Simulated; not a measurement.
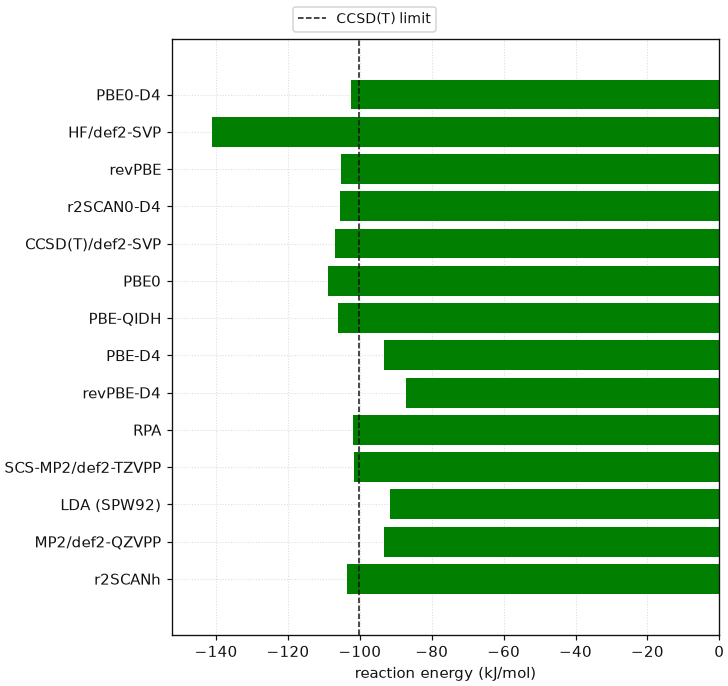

Electronic reaction energy of C₂H₂Cl₄ (ClC(Cl)C(Cl)Cl) + H₂ ([H][H]) → C₂H₃Cl₃ (ClCC(Cl)Cl) + HCl (Cl) (SMILES in brackets) at several levels (functionals in def2-TZVPP unless a basis is named), isolated molecules at PBE0-D4 triple-zeta geometries, minima by their frequencies, no zero-point or thermal terms. The line is frozen-core CCSD(T) at the basis limit (MP2 extrapolated from triple and quadruple zeta, plus CCSD(T) less MP2 in a smaller set). PBE-QIDH and RPA hold a correlation term that converges slowly with the basis, so part of the distance to the limit is basis error. No dispersion term is added to revPBE, PBE0, PBE-QIDH and r2SCANh. The distance of HF/def2-SVP, CCSD(T)/def2-SVP, SCS-MP2/def2-TZVPP and MP2/def2-QZVPP to the limit includes basis error. The limit lies 5.0 kJ/mol from CCSD(T)/def2-TZVPP, so the line itself is uncertain by a part of that.

Question: What do zero-point energy and temperature add?

Answer: Zero-point change 16.9 kJ/mol; at 298.15 K and 1 bar the CCSD(T) limit plus thermal terms gives an enthalpy of reaction of −86.1 and a free energy of −96.5 kJ/mol (harmonic PBE0-D4 modes, ideal gas).

Question: Give the values.

Answer:
```csv
level,kJ/mol,less CCSD(T) limit
PBE0-D4,−102.5,−2.2
HF/def2-SVP,−141.1,−40.8
revPBE,−105.4,−5.1
r2SCAN0-D4,−105.4,−5.2
CCSD(T)/def2-SVP,−107.0,−6.7
PBE0,−108.9,−8.6
PBE-QIDH,−106.1,−5.9
PBE-D4,−93.3,7.0
revPBE-D4,−87.3,12.9
RPA,−101.9,−1.7
SCS-MP2/def2-TZVPP,−101.8,−1.5
LDA (SPW92),−91.6,8.6
MP2/def2-QZVPP,−93.4,6.8
r2SCANh,−103.5,−3.3
CCSD(T) limit,−100.2,0.0
```

Known limits of this run: one conformer of each flexible molecule.
